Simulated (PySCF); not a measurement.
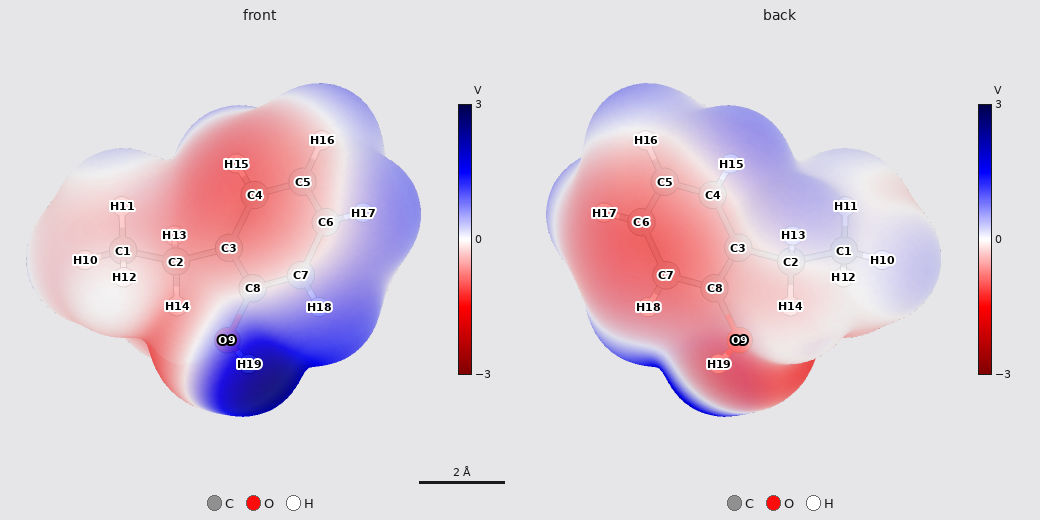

C8H10O (2‐ethylphenol). The electrostatic potential painted on the density surface at 0.001 e/bohr³, seen from the front and from behind; the colour scale runs from red (negative) to blue (positive).

Geometry: GFN2-xTB.

Method: mPW1PW91/pcSseg-1, SCF density, in a dichloromethane solvent model, non-relativistic in PySCF 2.14.0.

```json
{"atom": "C", "x (Å)": "2.4568", "y (Å)": "-0.2651", "z (Å)": "0.5634"}
{"atom": "C", "x (Å)": "1.5663", "y (Å)": "-0.5544", "z (Å)": "-0.6461"}
{"atom": "C", "x (Å)": "0.1236", "y (Å)": "-0.3039", "z (Å)": "-0.3134"}
{"atom": "C", "x (Å)": "-0.7046", "y (Å)": "-1.3232", "z (Å)": "0.1274"}
{"atom": "C", "x (Å)": "-2.0266", "y (Å)": "-1.0870", "z (Å)": "0.4650"}
{"atom": "C", "x (Å)": "-2.5404", "y (Å)": "0.1922", "z (Å)": "0.3622"}
{"atom": "C", "x (Å)": "-1.7315", "y (Å)": "1.2260", "z (Å)": "-0.0750"}
{"atom": "C", "x (Å)": "-0.4053", "y (Å)": "0.9874", "z (Å)": "-0.4085"}
{"atom": "O", "x (Å)": "0.4101", "y (Å)": "1.9938", "z (Å)": "-0.8395"}
{"atom": "H", "x (Å)": "3.4996", "y (Å)": "-0.4586", "z (Å)": "0.3225"}
{"atom": "H", "x (Å)": "2.1700", "y (Å)": "-0.8932", "z (Å)": "1.4044"}
{"atom": "H", "x (Å)": "2.3563", "y (Å)": "0.7761", "z (Å)": "0.8588"}
{"atom": "H", "x (Å)": "1.6958", "y (Å)": "-1.5936", "z (Å)": "-0.9543"}
{"atom": "H", "x (Å)": "1.8632", "y (Å)": "0.0961", "z (Å)": "-1.4701"}
{"atom": "H", "x (Å)": "-0.3023", "y (Å)": "-2.3232", "z (Å)": "0.2038"}
{"atom": "H", "x (Å)": "-2.6520", "y (Å)": "-1.8988", "z (Å)": "0.8046"}
{"atom": "H", "x (Å)": "-3.5699", "y (Å)": "0.3908", "z (Å)": "0.6200"}
{"atom": "H", "x (Å)": "-2.1292", "y (Å)": "2.2299", "z (Å)": "-0.1591"}
{"atom": "H", "x (Å)": "-0.0896", "y (Å)": "2.8180", "z (Å)": "-0.8736"}
```

**Describe the electrostatic potential map.**

The most negative region (about −1.0 V, or −23 kcal/mol for a unit charge) lies over O9, the most positive (about +2.4 V, or +55 kcal/mol for a unit charge) over H19. O9 is a likely acceptor of a hydrogen bond.

Run time: the mPW1PW91/pcSseg-1 NMR shielding run behind this (19 atoms in its input) needed 47 s of wall time on one thread of Arm Neoverse V1, with a peak memory of 1.2 GiB. The host was shared with other jobs.
